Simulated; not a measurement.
## TePtS monolayer, Janus: from the cell to its phonons

How does TePtS monolayer, Janus vibrate, and is this structure a minimum?

Method: DFT PBE, scalar-relativistic, plane waves, PAW.

## Step 1: The starting structure

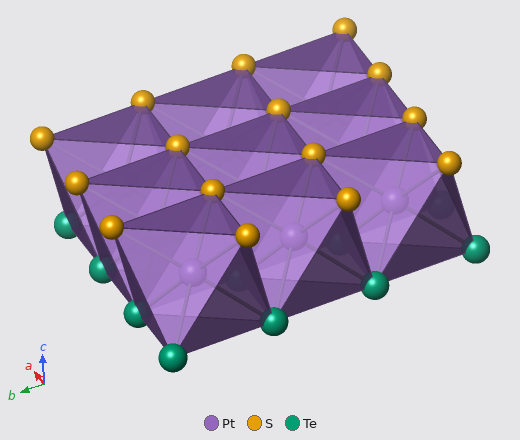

The starting structure, seen from a free direction (platinum purple, sulfur orange, tellurium teal). 2×2×1 cells are drawn. Some periodic images of atoms are drawn too.

The cell holds 3 atoms: 1 Pt, 1 S and 1 Te. Cell: a = 3.650 Å, b = 3.650 Å, c = 20.000 Å, α = 90.0°, β = 90.0°, γ = 120.0°. Vacuum lies along c.

## Step 2: Coarse relaxation

A rough relaxation comes first, because large forces or stress need no tight tolerances yet.

The program solves this slab on a cell height of its own, 30.0 Å, in place of the one typed.

The input, input.yaml:

```yaml
crystal:
  lattice:
    - [3.65, 0.0, 0.0]
    - [-1.825, 3.16099, 0.0]
    - [0.0, 0.0, 20.0]
  atoms:
    - { symbol: Pt, position: [0.0, 0.0, 0.5] }
    - { symbol: S, position: [0.333333, 0.666667, 0.575] }
    - { symbol: Te, position: [0.666667, 0.333333, 0.42] }
  periodic: [true, true, false]
kpoints:
  mp_grid: { grid: [6, 6, 1] }
hamiltonian:
  xc: pbe
scf:
  occupations: { method: gaussian, width: 0.1 }
output:
  forces: true
  stress: true
  eigenvalues: true
relax:
  adjacent_minimum: "off"
  f_tol: 0.05
  max_steps: 80
  cell: { stress_2d_tol: 0.02 }
```

The run is started by

```console
dft run input.yaml --threads 8 --pin off --max-ram 14336MiB --backend cpu --events-out ev --progress --plain --runs-dir out
```

Numbers of over 12 decimals in the logs are rounded to 6 here.

The program printed:

```text
[...]
F+E_penalty+E_count = -20405.86104549 eV   max|allowed force component| = 9.527e-4 eV/Å   (the final SCF, on the basis selected at the relaxed cell)
  cell:  # Å, volume = 377.9021 Å³
    - [3.813851, 0, 0]
    - [-1.906925, 3.302892, 0]
    - [0, 0, 30.0]
  atoms:
    - { symbol: Pt, position: [4.934382970494269e-19, 0, 0.334956] }
    - { symbol: S, position: [0.333333, 0.666667, 0.374464] }
    - { symbol: Te, position: [0.666667, 0.333333, 0.287247] }
[key lines of the parts left out:]
SCF converged after 11 iterations
Free energy (F): -20405.861045 eV
Fermi energy:    -5.086426 eV
P = ½ c Tr σ = 0.0033 N/m
```

Run time: 4.8 s. Hardware: 8 threads of Intel Xeon Platinum 8488C (Sapphire Rapids), shared host; peak memory 0.86 GiB; 29 s of CPU time.

Relaxation path:

| step | energy less that of the first step (eV) | largest force component (eV/Å) | volume (Å³) |
| --- | --- | --- | --- |
| 1 | 0.0000 | 1.9565 | 346.13 |
| 2 | -0.3027 | 0.0900 | 350.52 |
| 3 | -0.3833 | 0.1628 | 369.61 |
| 4 | -0.3920 | 0.0096 | 377.66 |
| 5 | -0.3920 | 0.0006 | 377.90 |
| 6* | -0.3933 | 0.0010 | 377.90 |

Relaxation steps marked * repeat the geometry before them on a plane-wave basis chosen anew for their cell, so energy and pressure can jump there.

The run keeps the 6 symmetry operations that it works with, so distortions that break them were not tested.

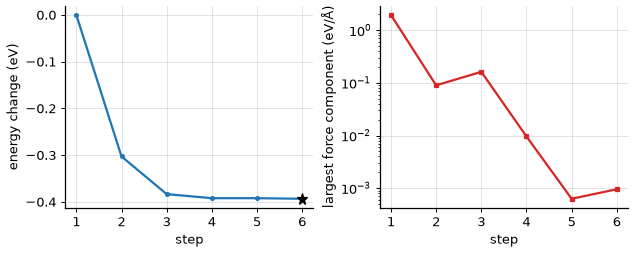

Energy and largest force along the relaxation. Stars mark steps on a basis chosen anew.

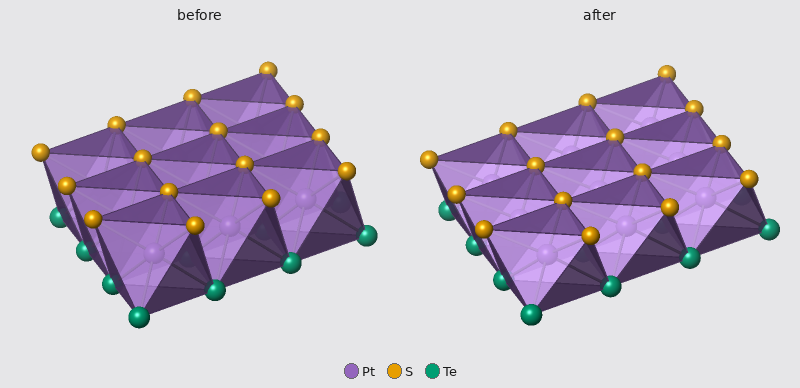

Before and after, at one scale.

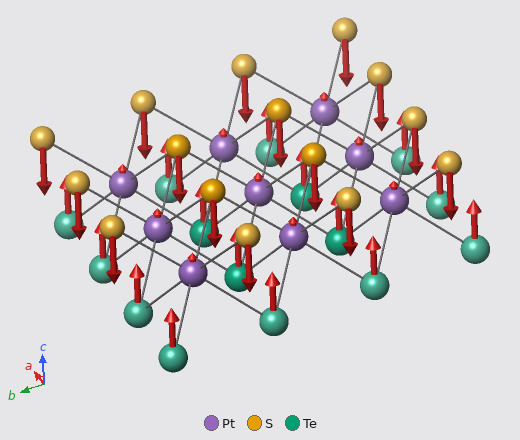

Displacements in the relaxation, exaggerated, measured against the changing cell; the longest in the cell stands for 0.27 Å. 2×2×1 cells are drawn. Some periodic images of atoms are drawn too.

```csv
cell as run,before,after,change
a (Å),3.650,3.814,+4.5 %
b (Å),3.650,3.814,+4.5 %
```

The atoms that moved most (Å, along periodic axes as changes of fractional coordinates times the final cell, across vacuum about the mean position):

```
atom     dx     dy      dz  length
  S2  0.000  0.000  -0.266   0.266
 Te3  0.000  0.000   0.217   0.217
 Pt1  0.000  0.000   0.049   0.049
```

The relaxed structure:

```xyz
3
Lattice="3.8139 0.0000 0.0000 -1.9069 3.3029 0.0000 0.0000 0.0000 30.0000" Properties=species:S:1:pos:R:3
Pt    0.0000    0.0000   10.0487
S     0.0000    2.2019   11.2339
Te    1.9069    1.1010    8.6174
```

A gap read on the k-mesh alone can miss the band edges.

This step gave:

| Item | Value |
| --- | --- |
| gap on the k-mesh | 0.9277 eV |
| direct gap on mesh | 1.479 eV |
| area per atom | 4.199 Å² |

The relaxation ends with a largest force component of 9.5e-4 eV/Å.

## Step 3: Relaxation

The cell and atoms are relaxed, since residual forces and stress would shift the frequencies.

The input, input.yaml:

```yaml
crystal:
  lattice:
    - [3.8138508446, 0.0, 0.0]
    - [-1.9069254223, 3.3028917177, 0.0]
    - [0.0, 0.0, 30.0]
  atoms:
    - { symbol: Pt, position: [0.0, 0.0, 0.3349555741] }
    - { symbol: S, position: [0.3333333333, 0.6666666667, 0.3744644534] }
    - { symbol: Te, position: [0.6666666667, 0.3333333333, 0.2872466392] }
  periodic: [true, true, false]
kpoints:
  mp_grid: { grid: [9, 9, 1] }
hamiltonian:
  xc: pbe
scf:
  occupations: { method: gaussian, width: 0.02 }
output:
  forces: true
  stress: true
  eigenvalues: true
relax:
  adjacent_minimum: "off"
  f_tol: 0.005
  max_steps: 80
  cell: { stress_2d_tol: 0.02 }
```

The program printed:

```text
[...]
Crystal: 3 atoms, lattice volume = 377.902 Å³
Basis set: ecut = 420 eV, 7361 PW (Γ), exchange–correlation on 54×54×432 points (8 copies of the dense FFT grid, shifted against one another)
Bands: 24, of which v1, the nominal top of the filled ones, is band 20 counted from 1 (19 counted from 0)
Symmetry: 6 space group operations
[...]
k-points: 12 of 81 (time reversal used)
[...]
° read free of the cell's end (the report's vacuum.weakly_bound_levels)
--- Relaxed structure (4 steps of the walk, 3 accepted, 1 SCFs on fresh bases) ---
[...]
cell:  # Å, volume = 377.3045 Å³
    - [3.810834, 0.0, 0]
    - [-1.905417, 3.300279, 0]
    - [0, 0, 30.0]
  atoms:
    - { symbol: Pt, position: [0, 0, 0.334980] }
    - { symbol: S, position: [0.333333, 0.666667, 0.374554] }
    - { symbol: Te, position: [0.666667, 0.333333, 0.287133] }
[key lines of the parts left out:]
SCF converged after 7 iterations
Free energy (F): -20405.861219 eV
Fermi energy:    -5.072086 eV
P = ½ c Tr σ = -0.0029 N/m
```

The job ended after 7 s (8 threads; peak memory 1 GiB; 40 s of CPU time).

Little changed from the start: no atom moved by 0.005 Å and no cell edge by 0.1 %.

Numbers from this step:

| Item | Value |
| --- | --- |
| gap on the k-mesh | 0.8924 eV |
| direct gap on mesh | 1.223 eV |
| area per atom | 4.192 Å² |

## Step 4: Tight relaxation

Phonons need a cell at rest on their own settings, so the relaxation is repeated with tight tolerances on forces and stress on the k mesh and occupations of the first response run.

The input, input.yaml:

```yaml
crystal:
  lattice:
    - [3.8108341679, 0.0, 0.0]
    - [-1.9054170839, 3.300279199, 0.0]
    - [0.0, 0.0, 30.0]
  atoms:
    - { symbol: Pt, position: [0.0, 0.0, 0.3349797078] }
    - { symbol: S, position: [0.3333333333, 0.6666666667, 0.3745541445] }
    - { symbol: Te, position: [0.6666666667, 0.3333333333, 0.2871328144] }
  periodic: [true, true, false]
kpoints:
  mp_grid: { grid: [9, 9, 1] }
hamiltonian:
  xc: pbe
scf:
  occupations: { method: fixed }
output:
  forces: true
  stress: true
  eigenvalues: true
  write_density: true
  write_potential: true
  elf: true
  volumetric_format: npy
relax:
  adjacent_minimum: "off"
  f_tol: 0.001
  max_steps: 60
  cell: { stress_2d_tol: 0.002 }
```

The program printed:

```text
[...]
Crystal: 3 atoms, lattice volume = 377.305 Å³
Basis set: ecut = 420 eV, 7361 PW (Γ), exchange–correlation on 54×54×432 points (8 copies of the dense FFT grid, shifted against one another)
Bands: 24, of which v1, the nominal top of the filled ones, is band 20 counted from 1 (19 counted from 0)
Symmetry: 6 space group operations
[...]
k-points: 12 of 81 (time reversal used)
[...]
° read free of the cell's end (the report's vacuum.weakly_bound_levels)
--- Relaxed structure (3 steps of the walk, 3 accepted, 1 SCFs on fresh bases) ---
[...]
cell:  # Å, volume = 377.2791 Å³
    - [3.810706, -2.8866557262364923e-11, 0]
    - [-1.905353, 3.300168, 0]
    - [0, 0, 30.0]
  atoms:
    - { symbol: Pt, position: [0, 0, 0.334978] }
    - { symbol: S, position: [0.333333, 0.666667, 0.374559] }
    - { symbol: Te, position: [0.666667, 0.333333, 0.287130] }
[key lines of the parts left out:]
SCF converged after 12 iterations
Free energy (F): -20405.861220 eV
Fermi energy:    -5.518791 eV
P = ½ c Tr σ = -0.0005 N/m
```

Run time: 5.9 s. Hardware: 8 threads; peak memory 1 GiB; 34 s of CPU time.

Little changed from the start: no atom moved by 0.005 Å and no cell edge by 0.1 %.

Numbers from this step:

| Item | Value |
| --- | --- |
| gap on the k-mesh | 0.8928 eV |
| direct gap on mesh | 1.224 eV |

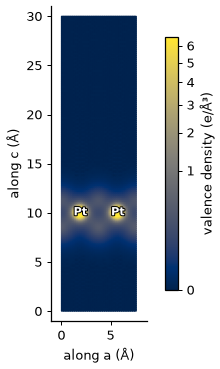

Valence density in the ac plane at fractional y = 0.000, with atoms of Pt within 0.2 Å of it. It is the smooth field of the valence electrons, not physical close to the nuclei. The map starts off the cell's origin, so that atoms lie inside it. The colour scale is stretched toward low values.

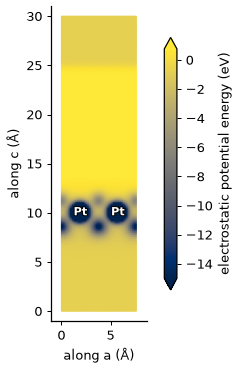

Electrostatic potential energy in the ac plane at fractional y = 0.000, with atoms of Pt within 0.2 Å of it. With pseudopotentials it is smooth inside the atoms' cores, unlike the true potential. The map starts off the cell's origin, so that atoms lie inside it.

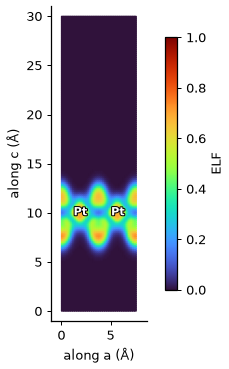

ELF in the ac plane at fractional y = 0.000, with atoms of Pt within 0.2 Å of it. It is the smooth field of the valence electrons, not physical close to the nuclei. The map starts off the cell's origin, so that atoms lie inside it.

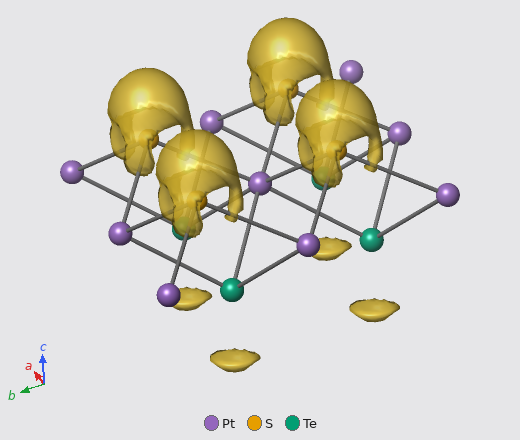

Surface of ELF = 0.85. 2×2×1 cells are drawn.

The largest force component left is 0.13 meV/Å, within the tolerances set.

## Step 5: Modes at Γ

The zone centre comes first: it holds the modes that light can see, as far as symmetry allows. The response to a homogeneous field gives the Born charges and the dielectric tensor, and its change with displacement the Raman tensors.

The input, input.yaml:

```yaml
crystal:
  lattice:
    - [3.8107060165, 0.0, 0.0]
    - [-1.9053530082, 3.3001682167, 0.0]
    - [0.0, 0.0, 30.0]
  atoms:
    - { symbol: Pt, position: [0.0, 0.0, 0.3349775758] }
    - { symbol: S, position: [0.3333333333, 0.6666666667, 0.37455889] }
    - { symbol: Te, position: [0.6666666667, 0.3333333333, 0.2871302009] }
  periodic: [true, true, false]
kpoints:
  mp_grid: { grid: [9, 9, 1] }
hamiltonian:
  xc: pbe
scf:
  occupations: { method: fixed }
output:
  eigenvalues: true
phonons:
  method: dfpt
  dielectric: true
  raman: true
```

The program printed:

```text
Warning: phonons.dielectric: true without phonons.rigid_motions: the static dielectric tensor ε⁰ will be withheld (ε∞, Z* and the rows of modes are given); for a crystal or a slab, whose only rigid motions are the translations, set phonons.rigid_motions: translations
[...]
Crystal: 3 atoms, lattice volume = 377.279 Å³
Basis set: ecut = 420 eV, 7361 PW (Γ), exchange–correlation on 54×54×432 points (8 copies of the dense FFT grid, shifted against one another)
Bands: 24, of which v1, the nominal top of the filled ones, is band 20 counted from 1 (19 counted from 0)
Symmetry: 6 space group operations
k-points: 25 of 81 (irreducible under 2 space group operations, time reversal used)
[...]
SCF iter   1: F=—  HF=-20405.861248 eV  |F-HF|=—  |Δ(HF+E_count)|=         —  Δρ=1.49e-3  dr2=9.51e-3  ethr=1.77e-3  ⟨swp⟩=8.4  Hψ=3463  notcnv=0  defer=50
[...]
SCF iter  14: F=-20405.861220 eV  HF=-20405.861220 eV  |F-HF|=2.55e-11  |Δ(HF+E_count)|=  4.00e-11  Δρ=4.10e-8  dr2=2.39e-11  ethr=1.00e-12  ⟨swp⟩=7.2  Hψ=3478  notcnv=0
SCF 1 converged in 14 iterations: F = -20405.861220 eV  dr2 = 2.39e-11
[...]
NSCF: frozen V_eff on 2 k-points
DFPT response loops at Γ: preconditioner auto → none (the input reference at scf.mixing.eps_inf says where Resta's filter doesn't serve); β = 0.50; Broyden in place of MSR1
── the response to a field inside a basis, on 16×16×2 k-points: an SCF that follows is theirs, and a resumed run solves both again ──
Bands: 21, of which v1, the nominal top of the filled ones, is band 20 counted from 1 (19 counted from 0)
k-points: 136
[...]
Eigensolver: Dense (136 Hₖ)
SCF iter   1: F=—  HF=-20405.850979 eV  |F-HF|=—  |Δ(HF+E_count)|=         —  Δρ=9.72e-5  dr2=8.40e-6  ethr=1.00e-1
[...]
SCF iter   8: F=-20405.850983 eV  HF=-20405.850983 eV  |F-HF|=2.18e-11  |Δ(HF+E_count)|=  8.73e-11  Δρ=5.49e-8  dr2=7.71e-12  ethr=1.00e-12
SCF 1 converged in 8 iterations: F = -20405.850983 eV  dr2 = 7.71e-12
[...]
SCF converged after 14 iterations
Free energy (F): -20405.861220 eV
[...]
Internal energy: -20405.861220 eV  (E = F + TS)
E sigma→0 (E₀):  -20405.861220 eV
Fermi energy:    -5.518792 eV
[...]
--- Band table (eV; the first three rows and the last of 25) ---
  k-point 0: bands = [... 16 lower, -7.1894, -5.9737, -5.6220, -5.6220, -2.7039 (-2.7039°), -2.7039 (-2.7039°), -1.6311, -0.5995]
  k-point 1: bands = [... 16 lower, -7.3809, -6.1198, -5.6637, -5.5888, -3.5013, -2.9077, -1.3327, -0.2949]
  k-point 2: bands = [... 16 lower, -7.8199, -6.3505, -5.9532, -5.6189, -4.3951, -3.1523, -0.7161, -0.3171]
  k-point 24: bands = [... 16 lower, -7.9999, -7.2676, -7.0643, -5.9006, -4.3769, -3.5914, -0.2581, 0.5465]
  ° read free of the cell's end (the report's vacuum.weakly_bound_levels)
--- Phonons (Γ-DFPT): 6 representative perturbations + reference, on 25 of 81 k-points (Σ response iterations 30) ---
  k mesh reduced under 2 symmetry operations, with k and −k counted as one. Each operation leaves every solved perturbation unchanged. A smaller set is not considered because the run solves the response to a homogeneous field
  ASR residual: 1.576e-4 → 0.000e0 eV/Å²; symmetrization residual: 1.531e-5 eV/Å²
  ASR residual per site (eV/Å²): 1.58e-4 5.37e-5 1.74e-5
  Γ frequencies (cm⁻¹): 0.00 0.00 0.00 167.30 167.30 177.90 240.86 240.86 285.31
  ε∞ (high-frequency dielectric tensor):
        4.801509     0.000000     0.000000
       -0.000000     4.801509    -0.000000
        0.000000    -0.000000     1.165780
  α∞ (the layer's polarisability for a field applied outside it; Å, Gaussian; ε∞ is over the cell's 30.000 Å):
        9.075435     0.000000     0.000000
       -0.000000     9.075435    -0.000000
        0.000000    -0.000000     0.395771
  ε⁰ (static dielectric tensor): not given — the deck does not say what the cell's rigid motions are, and on a molecule in a box or a wire the rigid rotations would enter the sum over the modes at Γ. For a crystal or a slab, whose only rigid motions are the translations, set phonons.rigid_motions: translations.
  Born effective charges Z* (e; rows j = field, columns β = displacement):
    site 0:
         2.27841   -0.00000    0.00000
         0.00000    2.27841   -0.00000
         0.00000   -0.00000   -0.02575
    site 1:
        -2.18887    0.00000   -0.00000
        -0.00000   -2.18887    0.00000
        -0.00000    0.00000   -0.00413
    site 2:
        -0.08954   -0.00000    0.00000
         0.00000   -0.08954    0.00000
         0.00000   -0.00000    0.02987
  Z* charge neutrality: 9.305e-4 e pre-enforcement
  solved inside a basis spanned on kpoints, on 16×16×2 k-points transformed towards the longest dipole: ε∞ is read to err by 1.8e-2, Z* by 2.0e-2 e (field_mesh: kpoints solves on kpoints); Z* is corrected for what the basis lacks
  Raman tensors (in the event stream and the table raman_tensors.tsv): an entry may err by 5.4e0 Å², one of the second-order susceptibility by 3.0e0 pm/V (basis, points and sum rule); their sum over the sites missed zero by 2.272e-3 Å² ahead of its enforcement
  optical modes at Γ without the LO–TO term, one row a degenerate level:
      ω (cm⁻¹)  modes    IR ((D/Å)²/amu)  static Raman (Å⁴/amu)  depolarisation
        167.30      2             0.0368              2270.7998           0.750
        177.90      1             0.0003              2056.4699           0.121
        240.86      2             8.0895               791.1494           0.750
        285.31      1             0.0000              5802.4790           0.128
```

Elapsed: 5.2 min, on 8 threads; peak memory 3.7 GiB.

This step gave:

```yaml
sum_rule_residual_before_enforcement: 1.58e-4 eV/Å²
miss_of_the_charge_sum_rule: 9.30e-4 e
estimated_error_of_the_dielectric_tensor: 0.01840
estimated_error_of_the_born_charges: 0.01965 e
point_group: 3m
highest_optical_mode_at_the_zone_centre_no_lo_to_term: 285.3 cm⁻¹
lowest_optical_zone_centre_mode: 167.3 cm⁻¹
largest_born_charge_third_of_the_trace: 1.510 e
```

Without the LO-TO term. Patterns of degenerate modes are one choice out of their space. Modes at Γ, with each element's share of the kinetic energy:

```csv
mode,frequency (cm⁻¹),symmetry,Pt %,S %,Te %
1,0.0,acoustic,55,9,36
2,0.0,acoustic,55,9,36
3,0.0,acoustic,55,9,36
4,167.3,E,27,10,64
5,167.3,E,27,10,64
6,177.9,A1,32,4,64
7,240.9,E,18,81,1
8,240.9,E,18,81,1
9,285.3,A1,13,87,0
```

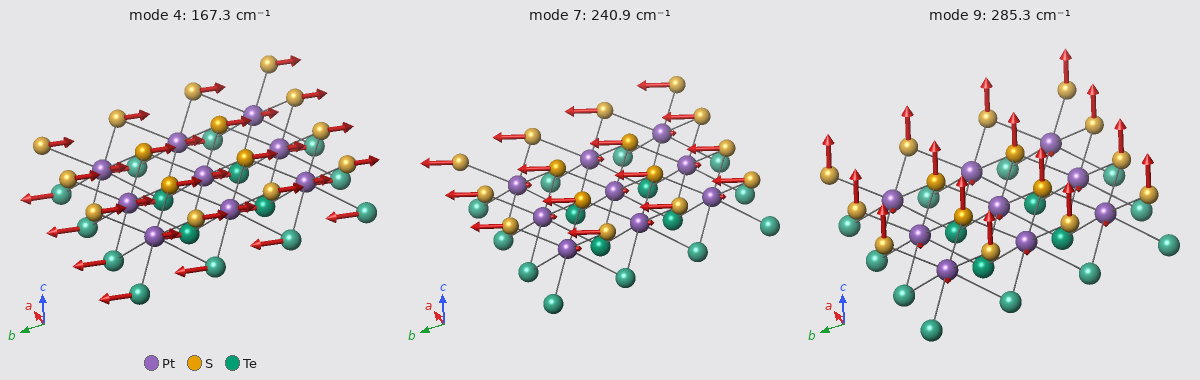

Displacement patterns of modes 4, 7 and 9 at Γ; arrows are exaggerated. 2×2×1 cells are drawn. Some periodic images of atoms are drawn too.

High-frequency dielectric tensor, averaged over the cell of height 30.0 Å or as lengthened by the program, vacuum included. Tensor:

```csv
,x,y,z
x,4.801,0,0
y,0,4.801,0
z,0,0,1.166
```

Born charge (rows field, columns displacement) (e), principal values of the symmetric part by kind of site:

| atom | atoms with these values | low | middle | high | mean |
| --- | --- | --- | --- | --- | --- |
| Pt1 | 1 | -0.03 | 2.28 | 2.28 | 1.51 |
| S2 | 1 | -2.19 | -2.19 | 0.00 | -1.46 |
| Te3 | 1 | -0.09 | -0.09 | 0.03 | -0.05 |

In full for Te3:

```
-0.09  0.00  0.00
 0.00 -0.09  0.00
 0.00  0.00  0.03
```

Transverse modes. Infrared lines, with heights relative to the strongest:

```csv
position (cm⁻¹),label,relative intensity
167,E,0.5
178,A1,0.0
241,E,100
285,A1,0.0
```

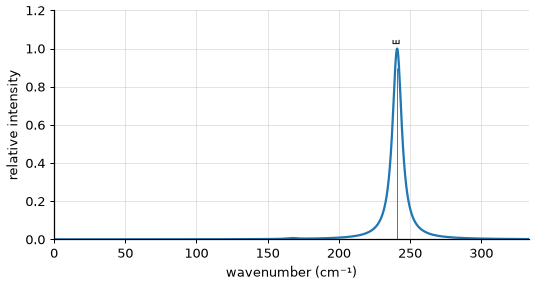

The infrared spectrum, broadened with Lorentzians of width 8 cm⁻¹; bars mark the lines.

Activity x (w_L - w)^4 (n + 1)/w, 532 nm, 300 K; the tensors are static ones, while 532 nm light lies above the computed direct gap, where resonance would change the heights. Lines of the Raman spectrum (strongest = 100):

```csv
position (cm⁻¹),label,relative intensity
167,E,92
178,A1,76
241,E,18
285,A1,100
```

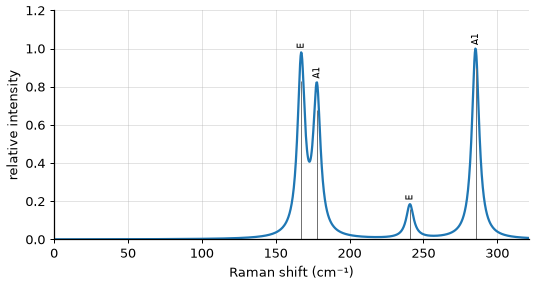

The Raman spectrum, broadened with Lorentzians of width 6 cm⁻¹; bars mark the lines.

Before it was imposed, the acoustic sum rule was missed by 1.6e-4 eV/Å² and the charge sum rule by 9.3e-4 e. Small misses are needed for a sound result but don't prove that mesh and cutoff are converged. The lowest optical mode is real, 167 cm⁻¹.

(Part 1 of 2 ends here.)

[Logs are printed without paths, hosts, clocks, repeated set-up lines and the standing remarks that a program may print on its own settings, such as how far it seeks lower states.]

[Hosts, paths, dates, database ids (printed as entryN), source tags and the programs' standing remarks are cut or masked in the printed files.]
